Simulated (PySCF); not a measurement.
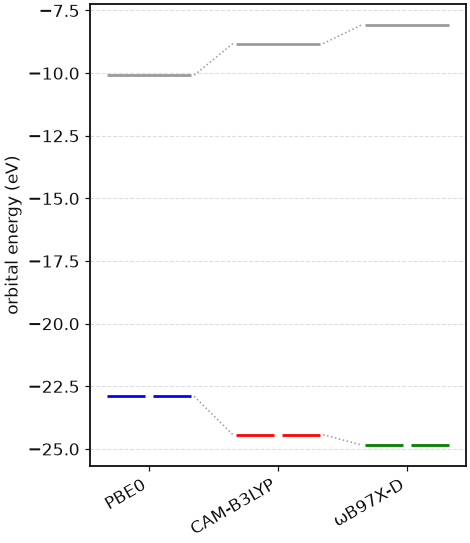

Frontier orbital energies of CHO⁺ (formyl cation), SMILES C#[O+] at one geometry, aug-cc-pVTZ, PySCF 2.14.0, at a PBE0-D3(BJ)/def2-TZVP geometry (no frequency check). Empty levels are grey, levels within 0.1 eV stand side by side; all columns show the same few orbitals around the gap. Dotted lines join the HOMOs and the LUMOs.

Compare the HOMO-LUMO separations.

Answer. The separation grows from 12.81 eV (PBE0) to 16.77 eV (ωB97X-D).

| level | HOMO (eV) | LUMO (eV) | separation (eV) |
| --- | --- | --- | --- |
| PBE0 | −22.90 | −10.08 | 12.81 |
| CAM-B3LYP | −24.43 | −8.82 | 15.61 |
| ωB97X-D | −24.84 | −8.07 | 16.77 |

Cost: 3 timed runs behind this (inputs of 3 atoms) needed 3.9 to 10 s of wall time each, on one thread of Arm Neoverse N1. The hosts were shared, so the times are rough.
